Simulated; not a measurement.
**C$_{2}$H$_{5}$Al: geometry relaxation**

System: C$_{2}$H$_{5}$Al, SMILES C=[CH][AlH2].
Method: HF/6-31G*, RHF.

The geometry comes from this level: PBE0-D4/def2-TZVP. Figures and captions count atoms from 1; the log counts them from 0 in places.

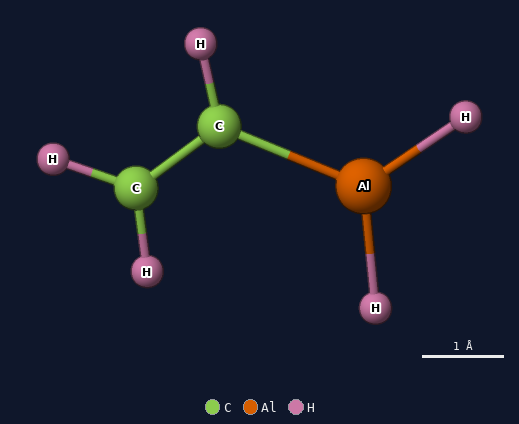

Figure 1. The input geometry (ball-and-stick view, seen at a tilt). Sticks mark near contacts. Bond lengths as drawn: Al–C 1.94 Å, Al–H 1.59 Å, C–C 1.34 Å and C–H 1.09 Å.

Input file:
```yaml
crystal:
  periodic: [false, false, false]
  atoms:
    - symbol: C
      position_ang: [-1.029900, 0.829200, -0.357000]
    - symbol: C
      position_ang: [0.199000, 0.651000, 0.138100]
    - symbol: Al
      position_ang: [0.930800, -1.139300, 0.262000]
    - symbol: H
      position_ang: [-1.636900, -0.008600, -0.695500]
    - symbol: H
      position_ang: [-1.495000, 1.809300, -0.451900]
    - symbol: H
      position_ang: [0.735600, 1.546100, 0.452700]
    - symbol: H
      position_ang: [2.384000, -1.417900, 0.837700]
    - symbol: H
      position_ang: [0.004400, -2.327000, -0.241900]
basis:
  gaussian:
    orbitals: "6-31G*"
magnetization:
  spin_polarized: false
hamiltonian:
  xc: hf
relax:
  f_tol: 0.002
output:
  orbitals: {seedname: orbitals}
```

Machine: 1 thread of Arm Neoverse V2, 24 GiB of memory available, shared host.

Command:
```bash
dft run job.yaml --threads 1 --pin off --max-ram 3480MiB --events-out events.jsonl --progress --plain --runs-dir runs
```

Output:
```
The last accepted step is kept in runs//last_step.txt (removed where the run ends without a failure and the disk answers)
Functional definition: HF
  name "HF"
  exchange = exact_x
  correlation = 0
670 factors; integrals over basis functions are off by at most 4.5e-4 eV
mean field evaluation 1: about -8719.8719 eV, gradient 2.2e1 eV
mean field evaluation 2: about -8719.8769 eV, gradient 2.2e1 eV
mean field evaluation 4: about -8721.4289 eV, gradient 2.4e0 eV
mean field evaluation 8: about -8721.4490 eV, gradient 1.4e-2 eV
mean field -8721.44899008 eV, -320.5073387750 hartree, gradient 1.6e-5 eV, S^2 0.000000; 0 other end points of the search recorded, 0 dependent functions left out
the calculation of the forces begins
reference -8721.44899008 eV, -320.5073387750 hartree; 15, 15 occupied and 44, 44 virtual orbitals, 670 factors
relax step   1: F+E_penalty+E_count = -8721.44899008 eV  Δ(F+E_penalty+E_count) = +0.000e0 eV  max|allowed force component| = 4.269e-1 eV/Å  Δτ_max = 0.0000 Å  (24 SCF iters, accepted)
these checks for a lower state are left out or cut short: starts, cluster_reference, orbital_swaps, neighbouring_geometries, increment
670 factors; integrals over basis functions are off by at most 4.5e-4 eV
mean field -8721.45660721 eV, -320.5076186995 hartree, gradient 5.9e-5 eV, S^2 0.000000; 0 other end points of the search recorded, 0 dependent functions left out
the calculation of the forces begins
reference -8721.45660721 eV, -320.5076186995 hartree; 15, 15 occupied and 44, 44 virtual orbitals, 670 factors
relax step   2: F+E_penalty+E_count = -8721.45660721 eV  Δ(F+E_penalty+E_count) = -7.617e-3 eV  max|allowed force component| = 1.185e-1 eV/Å  Δτ_max = 0.0261 Å  (23 SCF iters, accepted)
these checks for a lower state are left out or cut short: starts, cluster_reference, orbital_swaps, neighbouring_geometries, increment
670 factors; integrals over basis functions are off by at most 4.5e-4 eV
mean field evaluation 16: about -8721.4498 eV, gradient 4.6e-1 eV
mean field -8721.45736438 eV, -320.5076465249 hartree, gradient 6.0e-5 eV, S^2 0.000000; 0 other end points of the search recorded, 0 dependent functions left out
the calculation of the forces begins
reference -8721.45736438 eV, -320.5076465249 hartree; 15, 15 occupied and 44, 44 virtual orbitals, 670 factors
relax step   3: F+E_penalty+E_count = -8721.45736438 eV  Δ(F+E_penalty+E_count) = -7.572e-4 eV  max|allowed force component| = 1.987e-2 eV/Å  Δτ_max = 0.0126 Å  (23 SCF iters, accepted)
these checks for a lower state are left out or cut short: starts, cluster_reference, orbital_swaps, neighbouring_geometries, increment
670 factors; integrals over basis functions are off by at most 4.5e-4 eV
mean field -8721.45736582 eV, -320.5076465777 hartree, gradient 6.0e-5 eV, S^2 0.000000; 0 other end points of the search recorded, 0 dependent functions left out
the calculation of the forces begins
reference -8721.45736582 eV, -320.5076465777 hartree; 15, 15 occupied and 44, 44 virtual orbitals, 670 factors
relax step   4: F+E_penalty+E_count = -8721.45736582 eV  Δ(F+E_penalty+E_count) = -1.436e-6 eV  max|allowed force component| = 6.821e-2 eV/Å  Δτ_max = 0.0111 Å  (23 SCF iters, accepted)
these checks for a lower state are left out or cut short: starts, cluster_reference, orbital_swaps, neighbouring_geometries, increment
670 factors; integrals over basis functions are off by at most 4.6e-4 eV
mean field -8721.45728909 eV, -320.5076437579 hartree, gradient 5.3e-5 eV, S^2 0.000000; 0 other end points of the search recorded, 0 dependent functions left out
the calculation of the forces begins
reference -8721.45728909 eV, -320.5076437579 hartree; 15, 15 occupied and 44, 44 virtual orbitals, 670 factors
relax step   5: F+E_penalty+E_count = -8721.45728909 eV  Δ(F+E_penalty+E_count) = +7.673e-5 eV  max|allowed force component| = 7.072e-2 eV/Å  Δτ_max = 0.0070 Å  (25 SCF iters, rejected (line search))
these checks for a lower state are left out or cut short: starts, cluster_reference, orbital_swaps, neighbouring_geometries, increment
670 factors; integrals over basis functions are off by at most 4.5e-4 eV
mean field evaluation 32: about -8721.4509 eV, gradient 9.2e-5 eV
mean field -8721.45759821 eV, -320.5076551180 hartree, gradient 6.0e-5 eV, S^2 0.000000; 0 other end points of the search recorded, 0 dependent functions left out
the calculation of the forces begins
reference -8721.45759821 eV, -320.5076551180 hartree; 15, 15 occupied and 44, 44 virtual orbitals, 670 factors
relax step   6: F+E_penalty+E_count = -8721.45759821 eV  Δ(F+E_penalty+E_count) = -2.324e-4 eV  max|allowed force component| = 1.167e-2 eV/Å  Δτ_max = 0.0034 Å  (24 SCF iters, accepted)
these checks for a lower state are left out or cut short: starts, cluster_reference, orbital_swaps, neighbouring_geometries, increment
670 factors; integrals over basis functions are off by at most 4.6e-4 eV
mean field -8721.45762902 eV, -320.5076562503 hartree, gradient 6.0e-5 eV, S^2 0.000000; 0 other end points of the search recorded, 0 dependent functions left out
the calculation of the forces begins
reference -8721.45762902 eV, -320.5076562503 hartree; 15, 15 occupied and 44, 44 virtual orbitals, 670 factors
relax step   7: F+E_penalty+E_count = -8721.45762902 eV  Δ(F+E_penalty+E_count) = -3.081e-5 eV  max|allowed force component| = 4.068e-3 eV/Å  Δτ_max = 0.0044 Å  (24 SCF iters, accepted)
these checks for a lower state are left out or cut short: starts, cluster_reference, orbital_swaps, neighbouring_geometries, increment
670 factors; integrals over basis functions are off by at most 4.6e-4 eV
mean field -8721.45762955 eV, -320.5076562697 hartree, gradient 1.9e-5 eV, S^2 0.000000; 0 other end points of the search recorded, 0 dependent functions left out
the calculation of the forces begins
reference -8721.45762955 eV, -320.5076562697 hartree; 15, 15 occupied and 44, 44 virtual orbitals, 670 factors
relax step   8: F+E_penalty+E_count = -8721.45762955 eV  Δ(F+E_penalty+E_count) = -5.276e-7 eV  max|allowed force component| = 1.980e-3 eV/Å  Δτ_max = 0.0009 Å  (16 SCF iters, accepted)
```

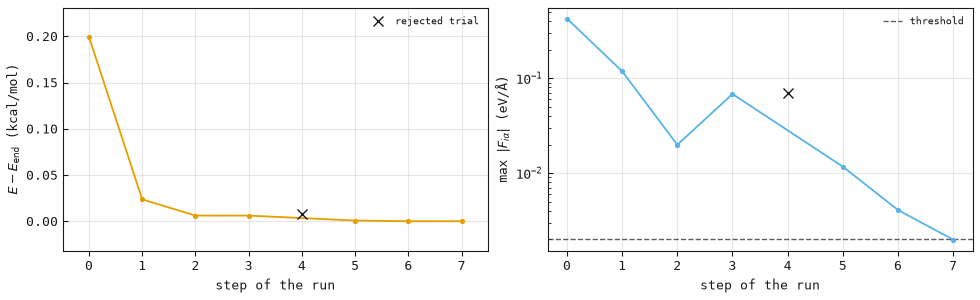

Figure 2. Progress of the relaxation, step by step (the first geometry is step 0 here and step 1 in the log).

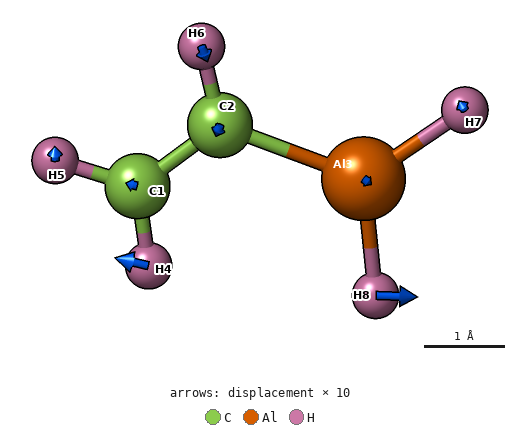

Figure 3. The starting structure with the displacements as blue arrows, magnified 10 times (ball-and-stick view, seen at a tilt). The two geometries are laid on each other by the best rigid fit. H8 moves most after the best rigid fit: 0.054 Å. Largest moves by element: H 0.054 Å, C 0.018 Å, Al 0.014 Å. Among the contacts that change: C2–Al3 1.938 → 1.950 Å, C1–H4 1.089 → 1.078 Å, C1–C2 1.337 → 1.332 Å. Over 7 geometry steps the energy falls by 0.20 kcal/mol. Largest force component: 0.43 eV/Å at the start, 0.002 eV/Å at the end. The line search rejected the trial step at point 4 (counted from 0) and went back. (Atoms are counted from 1 in the order of the input.)

```
670 factors; integrals over basis functions are off by at most 4.6e-4 eV
mean field -8721.45762955 eV, -320.5076562697 hartree, gradient 1.9e-5 eV, S^2 0.000000; 1 other end points of the search recorded, 0 dependent functions left out
the calculation of the forces begins
reference -8721.45762955 eV, -320.5076562697 hartree; 15, 15 occupied and 44, 44 virtual orbitals, 670 factors
Total energy: -8721.45762955 eV, -320.5076562697 hartree
Atom 0 at    -1.037593     0.843651    -0.358461 Å, force     0.001897    -0.001133     0.000737 eV/Å
Atom 1 at     0.184829     0.643526     0.130927 Å, force    -0.001980     0.000604    -0.000864 eV/Å
Atom 2 at     0.932355    -1.153075     0.261298 Å, force    -0.000044    -0.001220    -0.000131 eV/Å
Atom 3 at    -1.658962     0.030891    -0.699443 Å, force     0.000230     0.000300     0.000198 eV/Å
Atom 4 at    -1.482170     1.823529    -0.444967 Å, force     0.000111     0.000029    -0.000009 eV/Å
Atom 5 at     0.726972     1.524942     0.445780 Å, force     0.000150    -0.000422     0.000054 eV/Å
Atom 6 at     2.387294    -1.402932     0.842089 Å, force    -0.001616     0.000318    -0.000606 eV/Å
Atom 7 at     0.039275    -2.367731    -0.233024 Å, force     0.001252     0.001523     0.000621 eV/Å
Dipole moment:    -0.100430     0.146336    -0.027105 e Å
```

Trajectory as extended XYZ (Å, eV, eV/Å), 8 frames, from step=1 to step=8:
```
8
Properties=species:S:1:pos:R:3:forces:R:3 step=1 energy=-8721.44899
C    -1.0299    0.8292   -0.3570   -0.0285   0.0152  -0.0108
C     0.1990    0.6510    0.1381   -0.1945   0.4269  -0.0389
Al    0.9308   -1.1393    0.2620    0.0677  -0.1789   0.0114
H    -1.6369   -0.0086   -0.6955    0.1815   0.3312   0.1103
H    -1.4950    1.8093   -0.4519    0.1336  -0.3388   0.0212
H     0.7356    1.5461    0.4527   -0.1779  -0.2464  -0.0989
H     2.3840   -1.4179    0.8377   -0.0210  -0.0038  -0.0093
H     0.0044   -2.3270   -0.2419    0.0391  -0.0053   0.0149
8
Properties=species:S:1:pos:R:3:forces:R:3 step=2 energy=-8721.45661
C    -1.0317    0.8362   -0.3572   -0.0207  -0.0057  -0.0061
C     0.1930    0.6525    0.1356   -0.0517   0.1185  -0.0078
Al    0.9308   -1.1434    0.2618    0.0392  -0.0774   0.0080
H    -1.6411    0.0102   -0.6943    0.0283   0.0743   0.0169
H    -1.4907    1.8108   -0.4505    0.0316  -0.0626   0.0068
H     0.7263    1.5421    0.4485   -0.0283  -0.0647  -0.0207
H     2.3830   -1.4204    0.8372    0.0010   0.0144   0.0023
H     0.0224   -2.3452   -0.2369    0.0005   0.0032   0.0006
8
Properties=species:S:1:pos:R:3:forces:R:3 step=3 energy=-8721.45736
C    -1.0344    0.8390   -0.3563    0.0173  -0.0046  -0.0152
C     0.1892    0.6488    0.1344   -0.0170  -0.0116  -0.0140
Al    0.9326   -1.1494    0.2620    0.0012   0.0060   0.0019
H    -1.6474    0.0206   -0.6978   -0.0165  -0.0104   0.0058
H    -1.4869    1.8143   -0.4477   -0.0019   0.0199   0.0053
H     0.7258    1.5341    0.4456    0.0117   0.0083   0.0151
H     2.3865   -1.4117    0.8400   -0.0029  -0.0003  -0.0014
H     0.0267   -2.3528   -0.2359    0.0082  -0.0072   0.0024
8
Properties=species:S:1:pos:R:3:forces:R:3 step=4 energy=-8721.45737
C    -1.0351    0.8421   -0.3568   -0.0463  -0.0251  -0.0375
C     0.1871    0.6441    0.1330    0.0005   0.0682   0.0036
Al    0.9331   -1.1521    0.2626    0.0037  -0.0030  -0.0032
H    -1.6536    0.0285   -0.6997   -0.0096  -0.0210   0.0050
H    -1.4852    1.8193   -0.4465    0.0271   0.0109   0.0142
H     0.7238    1.5300    0.4448    0.0237  -0.0228   0.0155
H     2.3879   -1.4081    0.8403    0.0001   0.0011   0.0017
H     0.0340   -2.3609   -0.2336    0.0008  -0.0085   0.0007
8
Properties=species:S:1:pos:R:3:forces:R:3 step=5 energy=-8721.45729 accepted=F
C    -1.0350    0.8437   -0.3624   -0.0226  -0.0118   0.0707
C     0.1865    0.6454    0.1297   -0.0099  -0.0385  -0.0060
Al    0.9327   -1.1529    0.2600   -0.0019   0.0189   0.0066
H    -1.6584    0.0298   -0.6951    0.0064  -0.0164  -0.0416
H    -1.4833    1.8215   -0.4454    0.0025   0.0279  -0.0156
H     0.7249    1.5268    0.4484    0.0259   0.0191  -0.0100
H     2.3866   -1.4049    0.8421    0.0007   0.0001  -0.0014
H     0.0380   -2.3666   -0.2331   -0.0011   0.0006  -0.0028
8
Properties=species:S:1:pos:R:3:forces:R:3 step=6 energy=-8721.45760
C    -1.0367    0.8423   -0.3577    0.0079   0.0000  -0.0101
C     0.1863    0.6457    0.1319   -0.0109  -0.0117  -0.0007
Al    0.9324   -1.1517    0.2615    0.0012   0.0027   0.0013
H    -1.6555    0.0278   -0.6991   -0.0021  -0.0029   0.0031
H    -1.4837    1.8207   -0.4464   -0.0015   0.0061   0.0050
H     0.7261    1.5283    0.4464    0.0059   0.0035   0.0018
H     2.3870   -1.4068    0.8407   -0.0002   0.0029   0.0002
H     0.0361   -2.3635   -0.2332   -0.0003  -0.0007  -0.0006
8
Properties=species:S:1:pos:R:3:forces:R:3 step=7 energy=-8721.45763
C    -1.0374    0.8434   -0.3584   -0.0041   0.0025  -0.0014
C     0.1850    0.6437    0.1311    0.0033  -0.0010   0.0013
Al    0.9323   -1.1529    0.2613    0.0000  -0.0006   0.0000
H    -1.6585    0.0304   -0.6994   -0.0001  -0.0003   0.0000
H    -1.4823    1.8231   -0.4451    0.0001   0.0000   0.0000
H     0.7270    1.5251    0.4460   -0.0003   0.0009  -0.0001
H     2.3870   -1.4030    0.8418    0.0011  -0.0004   0.0005
H     0.0388   -2.3669   -0.2330   -0.0001  -0.0011  -0.0002
8
Properties=species:S:1:pos:R:3:forces:R:3 step=8 energy=-8721.45763
C    -1.0376    0.8437   -0.3585    0.0019  -0.0011   0.0007
C     0.1848    0.6435    0.1309   -0.0020   0.0006  -0.0009
Al    0.9324   -1.1531    0.2613    0.0000  -0.0012  -0.0001
H    -1.6590    0.0309   -0.6994    0.0002   0.0003   0.0002
H    -1.4822    1.8235   -0.4450    0.0001   0.0000   0.0000
H     0.7270    1.5249    0.4458    0.0001  -0.0004   0.0001
H     2.3873   -1.4029    0.8421   -0.0016   0.0003  -0.0006
H     0.0393   -2.3677   -0.2330    0.0013   0.0015   0.0006
```

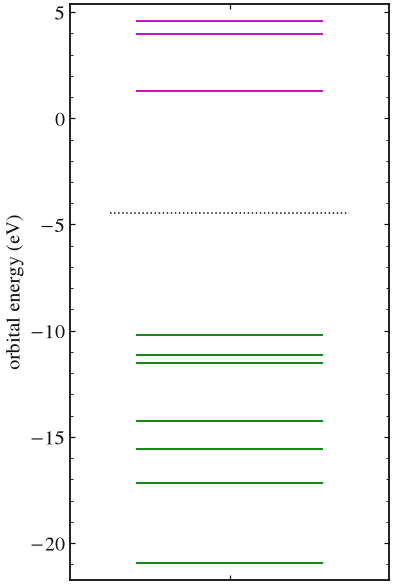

Figure 4. Orbital energies near the frontier; the dotted line parts filled from empty levels, and levels within 0.02 eV of each other stand side by side. Highest filled −10.22 eV, lowest empty 1.29 eV, 11.51 eV apart.

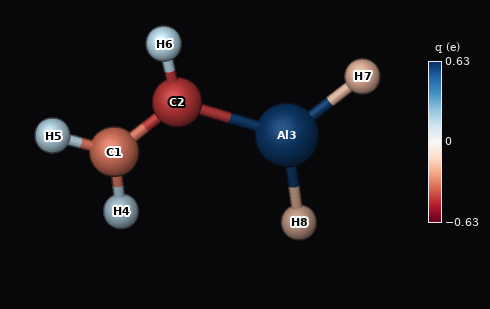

Figure 5. Mulliken charges, as the colour of each atom (ball-and-stick view, seen at a tilt; atoms are numbered from 1 in the order of the input; Mulliken charges depend strongly on the basis). By element: C −0.44 to −0.33, Al +0.60 and H −0.18 to +0.18 e.

Results in brief:

```tsv
quantity	value
outcome	converged
total energy	−320.507656 hartree
basis functions	59
largest force	0.002 eV/Å
SCF solution under orbital rotations	stable
HOMO	−10.22 eV
LUMO	1.29 eV
dipole moment	0.86 D
wall time	6.6 s
peak memory	0.098 GiB
```
